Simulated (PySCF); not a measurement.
**Run report: C$_{7}$H$_{8}$O, spin–spin coupling calculation**

System: C$_{7}$H$_{8}$O.
Method: X3LYP/def2-SVPD indirect spin-spin coupling, non-relativistic, gas phase (PySCF 2.14.0).

The geometry comes from this level: GFN2-xTB. Figures and captions count atoms from 1; the log counts them from 0 in places.

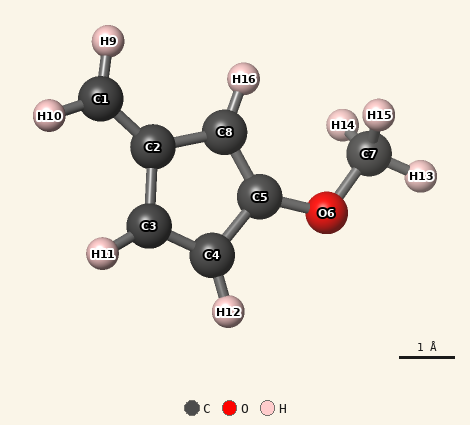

The input geometry (ball-and-stick view, seen at a tilt; atoms are numbered from 1 in the order of the input).

### Input file
```
{"job": {"kind": "j", "xc": "X3LYP", "basis": "def2-SVPD"}, "charge": 0, "multiplicity": 1}
C     -2.694776     0.456765    -0.291831
C     -1.500315    -0.108648    -0.096653
C     -1.203127    -1.543916    -0.132339
C      0.103741    -1.712153     0.113188
C      0.710999    -0.394573     0.316109
O      2.031751    -0.303821     0.577221
C      2.540473     0.995121     0.763198
C     -0.240285     0.557920     0.192342
H     -2.828806     1.524572    -0.244002
H     -3.570773    -0.133543    -0.502452
H     -1.939354    -2.301273    -0.324749
H      0.662690    -2.627502     0.164144
H      3.604757     0.882815     0.961306
H      2.395862     1.606400    -0.133079
H      2.057056     1.489131     1.612222
H     -0.137492     1.621649     0.281448
```

The first line tells a small driver script what to run in PySCF; the rest is the geometry in Å.

Machine: 1 CPU thread, shared host.

Launched with:
```bash
OMP_NUM_THREADS=1 python <driver script> task.json out
```

### The program's output
```
coarse grid: 13648 points
cycle   1  E = -346.1812708761  dE =  1.271e+00  |g| = 5.522e-01  |ddm| = 1.105e+01
cycle   2  E = -346.1414234742  dE =  3.985e-02  |g| = 7.244e-01  |ddm| = 2.466e+00
cycle   3  E = -346.2484198441  dE = -1.070e-01  |g| = 1.183e-01  |ddm| = 1.088e+00
cycle   4  E = -346.2508155002  dE = -2.396e-03  |g| = 4.726e-02  |ddm| = 2.277e-01
cycle   5  E = -346.2512286455  dE = -4.131e-04  |g| = 2.475e-02  |ddm| = 1.219e-01
cycle   6  E = -346.2513975551  dE = -1.689e-04  |g| = 4.740e-03  |ddm| = 6.334e-02
cycle   7  E = -346.2514020765  dE = -4.521e-06  |g| = 2.177e-03  |ddm| = 1.442e-02
final grid: 132640 points
cycle   8  E = -346.3249535048  dE = -5.330e-05  |g| = 7.281e-03  |ddm| = 2.699e-01
cycle   9  E = -346.3249329886  dE =  2.052e-05  |g| = 1.184e-02  |ddm| = 4.018e-02
cycle  10  E = -346.3249663672  dE = -3.338e-05  |g| = 1.629e-03  |ddm| = 2.298e-02
cycle  11  E = -346.3249670264  dE = -6.592e-07  |g| = 2.498e-04  |ddm| = 3.118e-03
cycle  12  E = -346.3249670285  dE = -2.134e-09  |g| = 2.441e-04  |ddm| = 9.293e-04
cycle  13  E = -346.3249670447  dE = -1.622e-08  |g| = 3.193e-05  |ddm| = 5.218e-04
cycle  14  E = -346.3249670449  dE = -1.846e-10  |g| = 1.532e-05  |ddm| = 9.707e-05
```

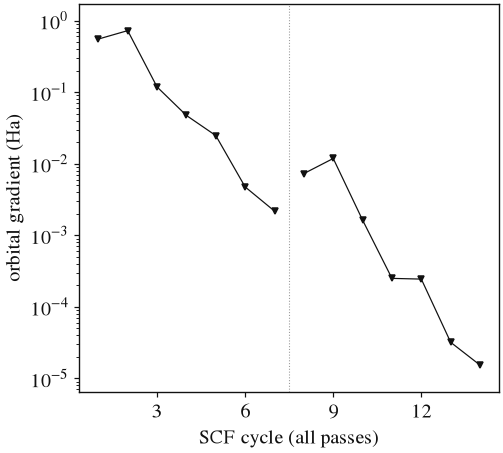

Convergence of the self-consistent field: orbital gradient against the SCF cycle. The dotted line marks the change from a coarse to the final integration grid. The first 7 cycles use a coarse grid, the final grid takes over at cycle 8, and the field converges after 14 cycles in all.

```
converged SCF energy = -346.3249670449

Indirect spin-spin couplings (Hz)
  i      j    bonds     total        FC       PSO       DSO        SD
  0 C    1 C    1    180.935   189.056    -8.320     0.199         -
  0 C    2 C    2      0.832     0.449     0.415    -0.033         -
  0 C    3 C    3     10.745    10.305     0.534    -0.095         -
  0 C    4 C    3     15.584    15.364     0.293    -0.074         -
  0 C    5 O    4     -3.751    -3.282    -0.508     0.039         -
  0 C    6 C    5     -0.656    -0.653     0.041    -0.044         -
  0 C    7 C    2     -2.121    -2.249     0.157    -0.029         -
  0 C    8 H    1    206.266   205.583     0.063     0.620         -
  0 C    9 H    1    208.880   208.199     0.062     0.620         -
  0 C   10 H    3      2.648     2.708     0.042    -0.103         -
  0 C   11 H    4     -0.823    -0.749     0.330    -0.403         -
  0 C   13 H    6      0.966     0.994     0.079    -0.107         -
  0 C   14 H    6      0.967     0.995     0.079    -0.107         -
  0 C   15 H    3      3.859     4.041    -0.100    -0.082         -
  1 C    2 C    1    110.670   112.468    -2.076     0.279         -
  1 C    3 C    2     -1.017    -0.928    -0.119     0.029         -
  1 C    4 C    2     10.549    10.649    -0.172     0.072         -
  1 C    5 O    3     -0.920    -0.932    -0.026     0.038         -
  1 C    6 C    4      0.703     0.709     0.041    -0.048         -
  1 C    7 C    1    130.274   132.537    -2.555     0.293         -
  1 C    8 H    2     -7.128    -5.365    -1.393    -0.370         -
  1 C    9 H    2     -7.111    -5.338    -1.400    -0.373         -
  1 C   10 H    2      5.281     5.785    -0.262    -0.243         -
  1 C   11 H    3     14.129    14.390     0.225    -0.486         -
  1 C   13 H    5     -0.663    -0.637     0.077    -0.103         -
  1 C   14 H    5     -0.665    -0.639     0.077    -0.103         -
  1 C   15 H    2      3.417     3.974    -0.348    -0.209         -
  2 C    3 C    1    179.179   187.329    -8.372     0.222         -
  2 C    4 C    2      1.483     1.425     0.016     0.042         -
  2 C    5 O    3     -3.463    -3.437    -0.070     0.044         -
  2 C    6 C    4      0.554     0.597     0.032    -0.075         -
  2 C    7 C    2     12.593    12.826    -0.251     0.018         -
  2 C    8 H    3     12.801    12.967     0.290    -0.455         -
  2 C    9 H    3      8.117     8.052     0.020     0.045         -
  2 C   10 H    1    222.968   222.046    -0.008     0.930         -
  2 C   11 H    2     -1.394     0.142    -1.042    -0.495         -
  2 C   12 H    5      0.196     0.301     0.199    -0.304         -
  2 C   15 H    3      5.675     5.932     0.254    -0.510         -
  3 C    4 C    1    135.993   138.034    -2.357     0.315         -
  3 C    5 O    2    -22.704   -22.844     0.149    -0.009         -
  3 C    6 C    3      6.662     6.689     0.060    -0.087         -
  3 C    7 C    2      7.262     7.243     0.007     0.012         -
  3 C    8 H    4     -0.923    -0.854     0.299    -0.368         -
  3 C    9 H    4     -1.166    -1.198     0.332    -0.301         -
  3 C   10 H    2      0.243     1.810    -1.084    -0.483         -
  3 C   11 H    1    220.233   219.335    -0.057     0.955         -
  3 C   12 H    4     -0.216    -0.125     0.217    -0.308         -
  3 C   13 H    4     -0.499    -0.402     0.159    -0.255         -
  3 C   14 H    4     -0.501    -0.405     0.158    -0.254         -
  3 C   15 H    3     10.214    10.487     0.261    -0.533         -
  4 C    5 O    1     19.268    15.253     4.181    -0.166         -
  4 C    6 C    2     -4.137    -3.793    -0.323    -0.021         -
  4 C    7 C    1    189.970   196.652    -6.997     0.314         -
  4 C    8 H    4     -1.983    -2.012     0.267    -0.238         -
  4 C    9 H    4     -1.287    -1.199     0.215    -0.302         -
  4 C   10 H    3     15.703    15.918     0.238    -0.453         -
  4 C   11 H    2      0.351     0.732    -0.230    -0.151         -
  4 C   12 H    3     13.197    13.482     0.267    -0.552         -
  4 C   13 H    3      1.487     1.666    -0.222     0.043         -
  4 C   14 H    3      1.502     1.679    -0.222     0.045         -
  4 C   15 H    2     -2.317    -1.015    -1.006    -0.295         -
  5 O    6 C    1     18.535    19.343    -0.688    -0.120         -
  5 O    7 C    2      0.517    -1.816     2.309     0.023         -
  5 O    8 H    5      0.931     0.977    -0.162     0.116         -
  5 O    9 H    5      0.852     0.894    -0.188     0.146         -
  5 O   10 H    4     -1.614    -1.722    -0.087     0.195         -
  5 O   11 H    3     -0.548    -0.495    -0.011    -0.042         -
  5 O   12 H    2    -11.788   -11.280    -0.571     0.064         -
  5 O   13 H    2     -1.707    -1.205    -0.624     0.121         -
  5 O   14 H    2     -1.705    -1.203    -0.624     0.121         -
  5 O   15 H    3     -0.220    -0.613     0.302     0.092         -
  6 C    7 C    3      6.309     6.375    -0.092     0.027         -
  6 C    8 H    6      0.159     0.182     0.066    -0.089         -
  6 C    9 H    6      0.190     0.249     0.152    -0.210         -
  6 C   10 H    5      0.563     0.664     0.210    -0.310         -
  6 C   11 H    4     -0.502    -0.406     0.239    -0.335         -
  6 C   12 H    1    191.439   190.489     0.214     0.737         -
  6 C   13 H    1    181.936   180.975     0.166     0.795         -
  6 C   14 H    1    181.989   181.028     0.166     0.795         -
  6 C   15 H    4      0.783     0.724    -0.175     0.234         -
  7 C    8 H    3      8.809     8.816    -0.066     0.060         -
  7 C    9 H    3     14.226    14.448     0.219    -0.441         -
  7 C   10 H    3      2.411     2.679     0.242    -0.510         -
  7 C   11 H    3      5.046     5.287     0.299    -0.540         -
  7 C   12 H    4      0.290     0.473     0.167    -0.350         -
  7 C   13 H    4      1.217     1.192    -0.206     0.231         -
  7 C   14 H    4      1.218     1.193    -0.205     0.231         -
  7 C   15 H    1    219.347   217.732     0.520     1.095         -
  8 H    9 H    2     -4.287    -3.531     2.725    -3.480         -
  8 H   10 H    4     -0.921    -0.392     1.163    -1.692         -
  8 H   11 H    5      0.755     1.192     1.031    -1.468         -
  8 H   12 H    7     -0.159     0.018     0.516    -0.694         -
  8 H   13 H    7     -0.323    -0.315     0.056    -0.064         -
  8 H   14 H    7     -0.324    -0.316     0.056    -0.064         -
  8 H   15 H    4     -0.249    -0.534    -0.661     0.946         -
  9 H   10 H    4      0.181    -0.104    -0.590     0.875         -
  9 H   11 H    5      0.312     0.628     0.839    -1.155         -
  9 H   12 H    7     -0.226     0.012     0.644    -0.882         -
  9 H   13 H    7     -0.519    -0.323     0.492    -0.689         -
  9 H   14 H    7     -0.520    -0.323     0.493    -0.689         -
  9 H   15 H    4     -1.267    -0.711     1.076    -1.632         -
 10 H   11 H    3      4.965     5.447     0.594    -1.076         -
 10 H   12 H    6     -0.188     0.123     0.786    -1.097         -
 10 H   13 H    6     -0.275     0.033     0.724    -1.032         -
 10 H   14 H    6     -0.275     0.033     0.723    -1.031         -
 10 H   15 H    4      1.151     1.790     1.424    -2.064         -
 11 H   12 H    5     -0.229    -0.020     0.663    -0.871         -
 11 H   13 H    5     -0.258     0.058     0.852    -1.169         -
 11 H   14 H    5     -0.257     0.058     0.849    -1.164         -
 11 H   15 H    4      0.678     1.371     1.452    -2.146         -
 12 H   13 H    2    -12.326   -11.694     1.936    -2.568         -
 12 H   14 H    2    -12.287   -11.653     1.939    -2.573         -
 13 H   14 H    2     -9.882    -9.360     1.803    -2.325         -
 13 H   15 H    5      0.373    -0.093    -1.204     1.670         -
 14 H   15 H    5      0.369    -0.094    -1.197     1.661         -
```

### Results in brief

| quantity | value |
| --- | --- |
| outcome | converged |
| total energy | −346.324967 hartree |
| HOMO | −5.89 eV |
| LUMO | −1.73 eV |
| dipole moment | 1.17 D |
| wall time | 45 s |
| peak memory | 0.95 GiB |

### Remarks

Settings chosen away from the usual ones: X3LYP/def2-SVPD.

Hardware: one thread of Intel Xeon at 2.6 GHz. The machine was shared with other jobs.
